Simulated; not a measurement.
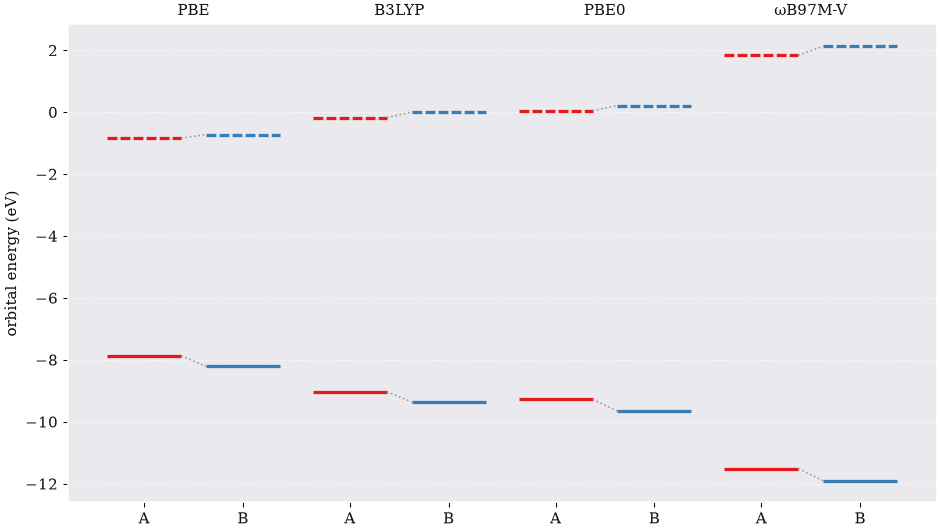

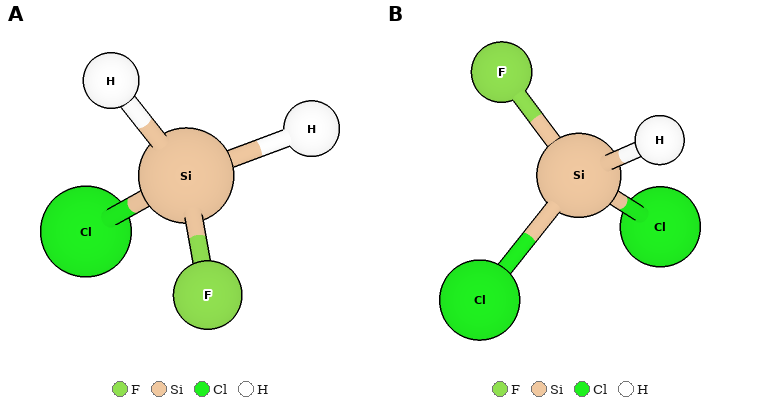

One change: A, SiH₂ClF (SMILES F[SiH2]Cl), becomes B, SiHCl₂F (SMILES F[SiH](Cl)Cl). H on Si is replaced by Cl. HOMO (solid) and LUMO (dashed) computed in def2-TZVPP at PBE0-D4/def2-TZVP geometries, both minima by their frequencies, gas phase. Empty levels above zero depend strongly on the basis.

Question: What does the change do to HOMO and LUMO?

Answer: PBE: the HOMO falls by 0.34 eV, the LUMO rises by 0.12 eV, and the separation goes from 7.03 to 7.49 eV. B3LYP: the HOMO falls by 0.32 eV, the LUMO rises by 0.18 eV, and the separation goes from 8.85 to 9.36 eV. PBE0: the HOMO falls by 0.38 eV, the LUMO rises by 0.16 eV, and the separation goes from 9.32 to 9.87 eV. ωB97M-V: the HOMO falls by 0.39 eV, the LUMO rises by 0.29 eV, and the separation goes from 13.35 to 14.03 eV.

Question: Do the functionals agree on the effect?

Answer: They agree on the direction for both levels; the HOMO shift lies between −0.39 and −0.32 eV and the LUMO shift between 0.12 and 0.29 eV, while the separations themselves differ by up to 6.5 eV between functionals.
